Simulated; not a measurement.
**From Si to Sn: the dipole moment**

One atom is swapped for its congeners: C4H12N2Si `CN(C)[Si]N(C)C`; C4H12GeN2 `C[N](C)[Ge][N](C)C`; C4H12N2Sn `C[N](C)[Sn][N](C)C`. All are singlets with charge 0.

Shapes, held fixed at every level: PBE0-D4/def2-TZVP. Flexible molecules stand in one conformer, not always the lowest. Programs: an electronic-structure code. Values in D.

```json
{"level": "PBE-D4/def2-TZVPP", "C4H12N2Si": "2.04", "C4H12GeN2": "1.27", "C4H12N2Sn": "0.49"}
{"level": "r2SCAN-D4/def2-TZVPP", "C4H12N2Si": "2.12", "C4H12GeN2": "1.34", "C4H12N2Sn": "0.50"}
{"level": "B3LYP-D4/def2-TZVPP", "C4H12N2Si": "1.89", "C4H12GeN2": "1.10", "C4H12N2Sn": "0.24"}
{"level": "wB97M-V/def2-TZVPP", "C4H12N2Si": "1.81", "C4H12GeN2": "1.03", "C4H12N2Sn": "0.15"}
```

At wB97M-V/def2-TZVPP the dipole moment falls at every step, from 1.81 to 0.15 D. Every level shows the same order. For atoms past krypton def2 sets carry core potentials with scalar relativity. Relativity is left out for Ge unless named. Magnitudes only: a dipole under 1 D may point either way.

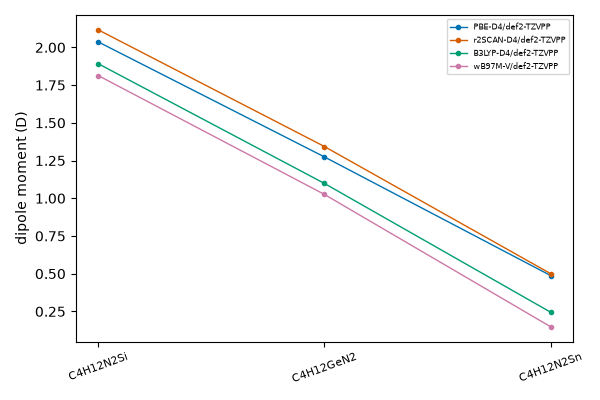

The trend along the series, level by level.

Cost: 12 timed runs behind this (inputs of 19 atoms) needed 3.9 to 19 s of wall time each (median 11 s), on one NVIDIA H100 GPU, with 2 threads of AMD EPYC 7R13. The hosts and some GPUs were shared, so the times are rough. The program was a development build.
